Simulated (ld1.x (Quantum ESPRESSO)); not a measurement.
# A TM potential for silver, from input to tests

Task: generate the file, and judge it by its errors in other configurations, its logarithmic derivatives, its ghosts and its cutoff.

Program: ld1.x (Quantum ESPRESSO) 7.5. Reference atom: LDA (PW92), scalar-relativistic, spherical and spin-unpolarised. All values are calculated.

## (1) Starting point

Typed settings, in words:

```json
{
 "element": "silver (Ag, Z = 47)",
 "type": "norm-conserving Troullier–Martins (Kleinman–Bylander form)",
 "frozen core": "[Kr]",
 "valence charge": "11",
 "reference configuration": "4d10 5s1 5p0",
 "partial waves": "5s (bound): rc 2.65 bohr; 5p (bound, empty): rc 2.50 bohr; 4d (bound): rc 1.90 bohr",
 "local potential": "all-electron potential smoothed inside 1.75 bohr (lloc = -1)",
 "core correction": "Bessel-smoothed model core inside 0.95 bohr"
}
```

The nodes and maxima of the atom's own shells, from an earlier all-electron run, set the scale for the radii.

All-electron outer shells of the reference configuration (LDA (PW92), scalar-relativistic, ld1.x):

```json
{"shell": "4s", "level (eV)": "-95.08", "outermost node (bohr)": "0.44", "outermost maximum (bohr)": "0.82"}
{"shell": "4p", "level (eV)": "-58.67", "outermost node (bohr)": "0.44", "outermost maximum (bohr)": "0.87"}
{"shell": "4d", "level (eV)": "-7.66", "outermost node (bohr)": "0.43", "outermost maximum (bohr)": "1.04"}
{"shell": "5s", "level (eV)": "-4.71", "outermost node (bohr)": "1.11", "outermost maximum (bohr)": "2.49"}
{"shell": "5p", "level (eV)": "-0.84", "outermost node (bohr)": "1.25", "outermost maximum (bohr)": "3.67"}
```

## (2) Generating the potential

The input, Ag.in:

```
 &input
   title='Ag', zed=47., rel=1, dft='PW', iswitch=3,
   config='[Kr] 4d10 5s1 5p0',
   nld=3, rlderiv=2.90, eminld=-3.0, emaxld=5.0, deld=0.02
 /
 &inputp
   pseudotype=2, tm=.true., lloc=-1, rcloc=1.75,
   nlcc=.true., new_core_ps=.true., rcore=0.95,
   file_pseudopw='Ag.UPF', file_wfcaegen='ae.wfc', file_wfcncgen='nc.wfc', file_beta='beta', file_chi='chi'
 /
3
5S  1  0   1.00   0.00  2.65  2.65  0.0
5P  2  1   0.00   0.00  2.50  2.50  0.0
4D  3  2  10.00   0.00  1.90  1.90  0.0
 &test
   configts(1)='4d10 5s1 5p0'
 /
```

Command:

```sh
$ ld1.x < Ag.in > Ag.out
```

What the program wrote to Ag.out (without the banner and most projector matrices):

```text
     Program LD1 v.7.5
     --------------------------- All-electron run ----------------------------

     Ag
     scalar relativistic calculation

     atomic number is 47.00
     dft =PW   lsd =0 sic =0 latt =0  beta=0.20 tr2=1.0E-14
     Exchange-correlation= PW
                           (   1   4   0   0   0   0   0)
     mesh =1237 r(mesh) =  99.46963 a.u. xmin = -7.00 dx = 0.01250
     1 Ry =  13.60569312 eV, c = 137.03599908

     n l     nl                  e(Ry)          e(Ha)          e(eV)
     1 0     1S 1( 2.00)     -1859.4407      -929.7204    -25298.9802
     2 0     2S 1( 2.00)      -273.8436      -136.9218     -3725.8315
     2 1     2P 1( 6.00)      -245.7925      -122.8962     -3344.1767
     3 0     3S 1( 2.00)       -50.1677       -25.0839      -682.5665
     3 1     3P 1( 6.00)       -40.9541       -20.4770      -557.2086
     4 0     4S 1( 2.00)        -6.9881        -3.4940       -95.0776
     4 1     4P 1( 6.00)        -4.3120        -2.1560       -58.6679
     3 2     3D 1(10.00)       -26.3780       -13.1890      -358.8904
     4 2     4D 1(10.00)        -0.5632        -0.2816        -7.6622
     5 0     5S 1( 1.00)        -0.3464        -0.1732        -4.7129
     5 1     5P 1( 0.00)        -0.0619        -0.0310        -0.8425

     final scf error:  5.3E-15 reached in  25 iterations

     Etot =  -10622.268280 Ry,   -5311.134140 Ha, -144523.322487 eV

     Ekin =   11032.477641 Ry,    5516.238821 Ha,  150104.505170 eV
     Encl =  -25685.717747 Ry,  -12842.858874 Ha, -349471.993312 eV
     Eh   =    4319.225217 Ry,    2159.612608 Ha,   58766.052826 eV
     Exc  =    -288.253390 Ry,    -144.126695 Ha,   -3921.887172 eV

     normalization and overlap integrals

     s(1S/1S) =  1.000000  <r> =   0.0311  <r2> =    0.0013  r(max) =   0.0202
     s(2S/2S) =  1.000000  <r> =   0.1351  <r2> =    0.0215  r(max) =   0.1136
     s(2P/2P) =  1.000000  <r> =   0.1177  <r2> =    0.0169  r(max) =   0.0907
     s(3S/3S) =  1.000000  <r> =   0.3692  <r2> =    0.1559  r(max) =   0.3328
     s(3P/3P) =  1.000000  <r> =   0.3681  <r2> =    0.1574  r(max) =   0.3246
     s(4S/4S) =  1.000000  <r> =   0.9112  <r2> =    0.9421  r(max) =   0.8186
     s(4P/4P) =  1.000000  <r> =   1.0003  <r2> =    1.1495  r(max) =   0.8714
     s(3D/3D) =  1.000000  <r> =   0.3460  <r2> =    0.1427  r(max) =   0.2725
     s(4D/4D) =  1.000000  <r> =   1.4213  <r2> =    2.5206  r(max) =   1.0381
     s(5S/5S) =  1.000000  <r> =   3.1088  <r2> =   11.2422  r(max) =   2.4902
     s(5P/5P) =  1.000000  <r> =   5.0009  <r2> =   30.4738  r(max) =   3.6688

     ------------------------ End of All-electron run ------------------------

     --------------------- Generating NC pseudopotential ---------------------

      Generating local potential from pseudized AE potential:
      Matching radius rcloc =   1.7500

      Local pseudo, rcloc= 1.733 Estimated cut-off energy=     8.43 Ry

      Computing core charge for nlcc:

       r > 0.95 : true rho core
      Core charge pseudized with two Bessel functions
      Integrated core pseudo-charge :  11.46

      Wfc   5S  rcut= 2.651  Using Troullier-Martins method

      Wfc   5P  rcut= 2.521  Using Troullier-Martins method

      Wfc   4D  rcut= 1.915  Using Troullier-Martins method

     ------------------- End of pseudopotential generation -------------------

     [... the all-electron block is printed once more ...]


     Computing logarithmic derivative in   2.91136
     Computing logarithmic derivative in   2.91136
     Computing the partial wave expansion
     R is outside the sphere for l=    0 j= 0.00
     R is outside the sphere for l=    1 j= 0.00
     R is outside the sphere for l=    2 j= 0.00

     ---------------------- Testing the pseudopotential ----------------------

     Ag
     scalar relativistic calculation

     atomic number is 47.00   valence charge is 11.00
     dft =PW   lsd =0 sic =0 latt =0  beta=0.20 tr2=1.0E-14
     mesh =1237 r(mesh) =  99.46963 xmin = -7.00 dx = 0.01250

     n l     nl             e AE (Ry)        e PS (Ry)    De AE-PS (Ry)
     3 2     4D   1(10.00)       -0.56316       -0.56316        0.00000
     1 0     5S   1( 1.00)       -0.34639       -0.34639        0.00000
     2 1     5P   1( 0.00)       -0.06192       -0.06192       -0.00000

     eps = 2.0E-15  iter =  6

     Etot =  -10622.268280 Ry,   -5311.134140 Ha, -144523.322487 eV
     Etotps =   -95.864570 Ry,     -47.932285 Ha,   -1304.303917 eV

     Ekin =      64.422783 Ry,      32.211392 Ha,     876.516619 eV
     Encl =    -177.067422 Ry,     -88.533711 Ha,   -2409.125010 eV
     Ehrt =      71.269082 Ry,      35.634541 Ha,     969.665262 eV
     Ecxc =     -37.060230 Ry,     -18.530115 Ha,    -504.230123 eV
     (Ecc =     -20.475323 Ry,     -10.237661 Ha,    -278.580956 eV)
     Epseu=     -17.428783 Ry,      -8.714391 Ha,    -237.130667 eV

     ---------------------- End of pseudopotential test ----------------------
```

Run time: 1.4 s. Hardware: 1 thread of Neoverse-V2, shared host. (Generation and the later configuration tests together.)

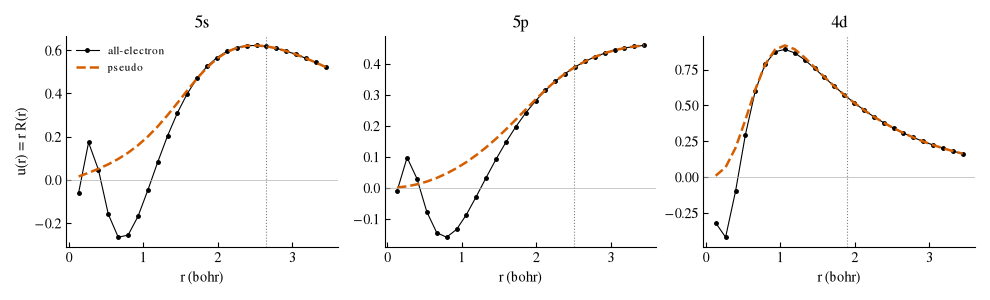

All-electron and pseudo partial waves (5s, 5p, 4d), with the matching radii dotted. The curves join 26 sampled radii, too few to resolve the innermost nodes.

[end of part 1 of 2]
